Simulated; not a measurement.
# Single-point calculation of LaPb$_{3}$

The run: single-point calculation of LaPb$_{3}$ (Pm-3m, 4 atoms in the cell). Method and program: DFT, PBEsol, plane waves, PAW, no spin polarisation.

The structure was built on a prototype by a generator; it need not be a known phase. Figures and captions count atoms from 1; the log counts them from 0 in places.

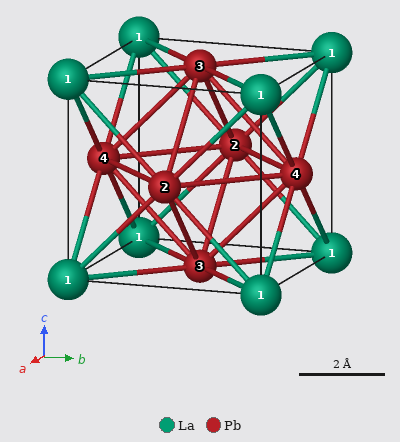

Fig. 1: The structure as given in the input (ball-and-stick view of the cell of the calculation, seen slightly off an axis; atoms are numbered from 1 in the order of the input). An atom can appear more than once, as a periodic image.

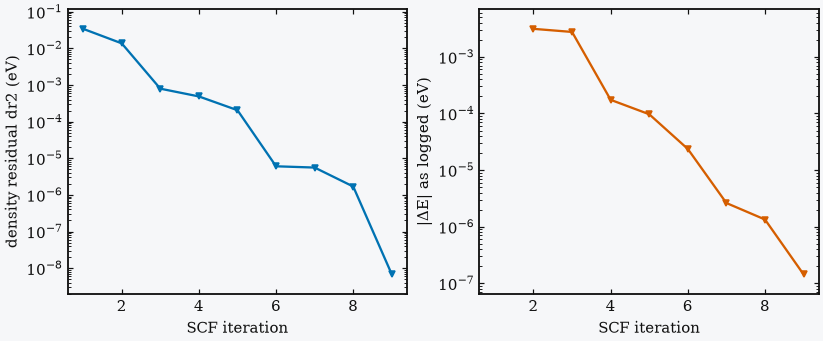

Fig. 2: Convergence of the self-consistent field: density residual dr2 and size of the energy change against the SCF iteration. The residual falls at every step.

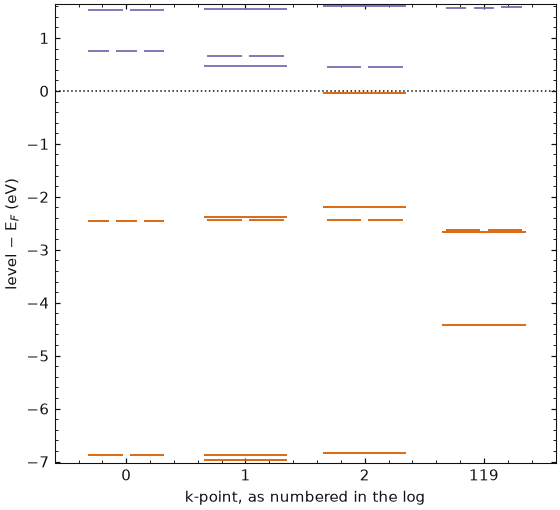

Fig. 3: Kohn–Sham levels near the Fermi level (dotted) at the few k-points that the log prints; levels within 0.02 eV of each other stand side by side. The system is metallic on the full mesh.

The input and output of the run follow.

**The input**
```yaml
crystal:
  lattice:
    - [4.8815993634, 0.0, 0.0]
    - [0.0, 4.8815993634, 0.0]
    - [0.0, 0.0, 4.8815993634]
  atoms:
    - { symbol: La, position: [0.0, 0.0, 0.0] }
    - { symbol: Pb, position: [0.0, 0.5, 0.5] }
    - { symbol: Pb, position: [0.5, 0.5, 0.0] }
    - { symbol: Pb, position: [0.5, 0.0, 0.5] }
basis:
  ecutwfc: 420
  precision: f64
kpoints:
  mp_grid: { grid: [15, 15, 15] }
hamiltonian:
  xc: pbesol
scf:
  occupations: { method: gaussian, width: 0.1 }
  eigensolver: { kind: davidson }
output:
  forces: true
  eigenvalues: true
  stress: true
```

Command:
```bash
dft run input.yaml --threads 4 --pin off --max-ram 10240MiB --backend cpu --events-out ev --progress --plain --runs-dir out
```

**What the program printed**
```
Engine: dft, aarch64-unknown-linux-gnu
Pseudopotentials: kind: paw
Pseudopotential: La, paw, valence charge 11, recommended cutoff 420 eV (normal), La.paw
Pseudopotential: Pb, paw, valence charge 14, recommended cutoff 420 eV (normal), Pb.paw
Functional definition: PBEsol
  exchange = pbesol_x
  correlation = pbesol_c
Crystal: 4 atoms, lattice volume = 116.329 Å³
Basis set: ecut = 420 eV, 2301 PW (Γ), exchange–correlation on 72×72×72 points (8 copies of the dense FFT grid, shifted against one another)
Bands: 32, of which v1, the nominal top of the filled ones, is band 27 counted from 1 (26 counted from 0)
Symmetry: 48 space group operations
Space group: Pm-3m (ITA 221), of the structure as read, at distance tolerance 4.9e-5 Å
k-points: 120 of 3375
Non-local potential: La, projectors of the file, l = 0: 3, l = 1: 2, l = 2: 2, l = 3: 3
Non-local potential: Pb, projectors of the file, l = 0: 2, l = 1: 2, l = 2: 2, l = 3: 2
PAW form: soft (Blöchl's): semilocal exchange-correlation on the pseudo side does not see the compensation charge
PAW frozen core: La, regenerated for the run's functional, and the local potential with it (the file was generated under x = pbe(κ = 0.804, μ = 0.2195149727645171), c = pbe(β = 0.06672455060314922))
PAW frozen core: Pb, regenerated for the run's functional, and the local potential with it (the file was generated under x = pbe(κ = 0.804, μ = 0.2195149727645171), c = pbe(β = 0.06672455060314922))
PAW one-centre angular grid: La, 590 points (default); XC on 64 Gauss nodes
PAW one-centre angular grid: Pb, 590 points (default); XC on 64 Gauss nodes
Initial density: superposition of atomic densities (neutral atoms: chi_scale 0, normalization atom), corrected by the library's trained network
Initial wavefunctions: pseudopotential atomic-orbital guess
Functional: x = pbesol(κ = 0.804, μ = 0.12345679012345678), c = pbesol(β = 0.046)
SCF iter   1: F=—  HF=-41428.041809 eV  |F-HF|=—  |Δ(HF+E_count)|=         —  Δρ=3.49e-3  dr2=3.41e-2  ethr=1.77e-3  ⟨swp⟩=5.3  Hψ=17898  notcnv=0
preconditioner: auto → Kerker (q_TF=auto, 2.393 Å⁻¹)  [metal: Δε(μ)=0.010 eV  Ē_g=14.607 eV  σ=0.100 eV  W_gap=0.06  n_scr=26 (ndim 8)  ℏωp=24.6 eV  f_vac=0.000  D(μ)=2.92/eV (n_scr^D=18)]
SCF iter   2: F=—  HF=-41428.038688 eV  |F-HF|=—  |Δ(HF+E_count)|=   3.12e-3  Δρ=1.99e-3  dr2=1.37e-2  ethr=6.44e-5  ⟨swp⟩=6.4  Hψ=10376  notcnv=0  defer=8
iter 3 solved again at ethr=1.47e-6 eV; its pass at ethr=2.59e-5 eV (dr2=7.79e-4 eV) is discarded
SCF iter   3: F=—  HF=-41428.035940 eV  |F-HF|=—  |Δ(HF+E_count)|=   2.75e-3  Δρ=7.14e-4  dr2=7.93e-4  ethr=1.47e-6  ⟨swp⟩=3.7  Hψ=19152  notcnv=0  defer=1
SCF iter   4: F=—  HF=-41428.035766 eV  |F-HF|=—  |Δ(HF+E_count)|=   1.74e-4  Δρ=3.80e-4  dr2=4.87e-4  ethr=1.47e-6  ⟨swp⟩=6.1  Hψ=10736  notcnv=0  defer=3
SCF iter   5: F=—  HF=-41428.035669 eV  |F-HF|=—  |Δ(HF+E_count)|=   9.68e-5  Δρ=2.39e-4  dr2=2.05e-4  ethr=9.20e-7  ⟨swp⟩=3.9  Hψ=7505  notcnv=0  defer=4
SCF iter   6: F=—  HF=-41428.035646 eV  |F-HF|=—  |Δ(HF+E_count)|=   2.36e-5  Δρ=3.95e-5  dr2=6.03e-6  ethr=3.88e-7  ⟨swp⟩=6.0  Hψ=9157  notcnv=0  defer=2
SCF iter   7: F=—  HF=-41428.035648 eV  |F-HF|=—  |Δ(HF+E_count)|=   2.62e-6  Δρ=4.13e-5  dr2=5.57e-6  ethr=1.14e-8  ⟨swp⟩=5.8  Hψ=10168  notcnv=0
SCF iter   8: F=—  HF=-41428.035647 eV  |F-HF|=—  |Δ(HF+E_count)|=   1.34e-6  Δρ=2.07e-5  dr2=1.69e-6  ethr=1.05e-8  ⟨swp⟩=5.0  Hψ=7616  notcnv=0
SCF iter   9: F=-41428.035647 eV  HF=-41428.035647 eV  |F-HF|=3.93e-9  |Δ(HF+E_count)|=   1.44e-7  Δρ=1.90e-6  dr2=6.76e-9  ethr=3.18e-9  ⟨swp⟩=6.1  Hψ=8953  notcnv=0
the search or the solves at the SCF's close seem to have found levels that the self-consistency loop had missed (the run counts 5). By its estimate they hold under 1e-12 electrons; where the run keeps them, the occupations were computed again with them
SCF 1 converged in 9 iterations: F = -41428.035647 eV  dr2 = 6.76e-9
  Residual-converged pass: ⟨swp⟩=4.7  Hψ=11593  notcnv=0  max |occ|·‖R‖ = 6.7e-6 eV (tolerance 6.7e-6 eV)  dr2=8.35e-9  dr2_onsite=8.72e-10  max |Δocc| = 4.3e-8
  greatest PAW one-centre occupation: 0.978 electrons in one spin orbital (limit 2), on the Pb atom at site 3 (counted from 0), in its partial waves of l = 2
SCF converged after 9 iterations
Free energy (F): -41428.035647 eV
Harris-Foulkes:  -41428.035647 eV  (|F-HF|=3.93e-9)
Internal energy: -41428.020973 eV  (E = F + TS)
E sigma→0 (E₀):  -41428.028310 eV
Entropy (-TS):   -0.014673 eV (-3.668 meV/atom)
Fermi energy:    12.251808 eV
--- Per-component energies (eV) ---
  E_band       = -89.900124
  E_kinetic    = 1065.300763
  E_local      = -3275.353761  (includes V_loc(G=0)·N_el)
  E_nonlocal   = 1153.030041
  E_hartree    = 1297.383163
  E_xc         = -795.893671
  E_vxc        = -546.663689  (∫ρ·V_xc dr)
  E_paw        = -36101.663696  (= ΣΔE_a)
  E_vpaw       = -1080.979480  (= ΣTr[D̂ρ^β])
  E_aug_tail   = 0.000135  (compensation charges beyond the density's cutoff)
  E_ewald      = -4771.179806
  E_core_change = 0.355859  (= ΣΔE_core)
  E_smearing   = -0.014673  (= −TS)
  E_closure    = -0.000000  (closes the sum)
  Σ components = -41428.035647   (vs F -41428.035647, Δ=0.00e0)
--- Forces (eV/Å), atoms counted from 1 ---
  atom   1  La    -0.00000000    -0.00000000    -0.00000000
  atom   2  Pb     0.00000000    -0.00000000    -0.00000000
  atom   3  Pb    -0.00000000     0.00000000     0.00000000
  atom   4  Pb     0.00000000    -0.00000000     0.00000000
  max |Σ_I F_I| component: 1.35e-28 eV/Å
--- Stress (GPa, compression-positive) ---
       -0.017847       0.000000      -0.000000
        0.000000      -0.017847      -0.000000
        0.000000      -0.000000      -0.017847
  P = ⅓ Tr σ = -0.0178 GPa (-0.178 kbar)
--- Band table (eV; the first three rows and the last of 120) ---
  k-point 0: bands = ["-20.7098", "-4.8085", "-4.8085", "-4.8085", "-4.7917", "-4.6420", "-4.6420", "-4.5505", "-4.5505", "-4.5505", "-4.4858", "-4.4858", "-4.4643", "-4.4643", "-4.4643", "-4.3475", "-4.3314", "-4.3314", "-4.3314", "0.9930", "5.3667", "5.3667", "9.8030", "9.8030", "9.8030", "13.0067", "13.0067", "13.0067", "13.7836", "13.7836", "13.9375", "13.9375"]
  k-point 1: bands = ["-20.7096", "-4.8081", "-4.8081", "-4.8076", "-4.7956", "-4.6494", "-4.6389", "-4.5894", "-4.5894", "-4.5515", "-4.5067", "-4.4857", "-4.4371", "-4.4221", "-4.4221", "-4.3500", "-4.3340", "-4.3340", "-4.3314", "1.0277", "5.2836", "5.3777", "9.8069", "9.8069", "9.8693", "12.7280", "12.9065", "12.9065", "13.8081", "13.9024", "13.9375", "13.9582"]
  k-point 2: bands = ["-20.7092", "-4.8109", "-4.8102", "-4.8102", "-4.8050", "-4.6643", "-4.6409", "-4.6409", "-4.6298", "-4.5541", "-4.5255", "-4.4855", "-4.4025", "-4.3753", "-4.3753", "-4.3573", "-4.3314", "-4.3242", "-4.3242", "1.1303", "5.0523", "5.4094", "9.8158", "9.8158", "10.0572", "12.2168", "12.7000", "12.7000", "13.8602", "13.9376", "13.9620", "13.9976"]
  k-point 119: bands = ["-20.7017", "-4.7194", "-4.7093", "-4.7059", "-4.7059", "-4.6591", "-4.6591", "-4.6558", "-4.5756", "-4.5756", "-4.5627", "-4.5215", "-4.5215", "-4.4769", "-4.4769", "-4.4665", "-4.3544", "-4.3544", "-4.3544", "3.7687", "3.8310", "3.8310", "7.8317", "9.5820", "9.6251", "9.6251", "13.8260", "13.8260", "13.8282", "13.9429", "13.9429", "13.9442"]
```

**Summary**

| quantity | value |
| --- | --- |
| outcome | converged |
| space group (tolerance 0.01 Å) | Pm-3m (221) |
| electrons treated | 53 |
| free energy | −41428.0356 eV |
| Fermi energy | 12.252 eV |
| gap on the k-point mesh | none (metallic) |
| pressure | −0.02 GPa |
| largest force (length of the vector) | under 0.001 eV/Å |
| hardware | 4 threads of Arm Neoverse V1, 24 GiB of memory available, shared host |
| wall time | 12 s (CPU time 49 s) |
| peak memory | 0.6 GiB |

**Remarks**

Settings chosen away from the usual ones: scf.eigensolver.kind set to davidson; basis.precision set to f64; kpoints.mp_grid.grid set to [15, 15, 15] (from [10, 10, 10]). Spin–orbit coupling is left out, which matters for Pb.
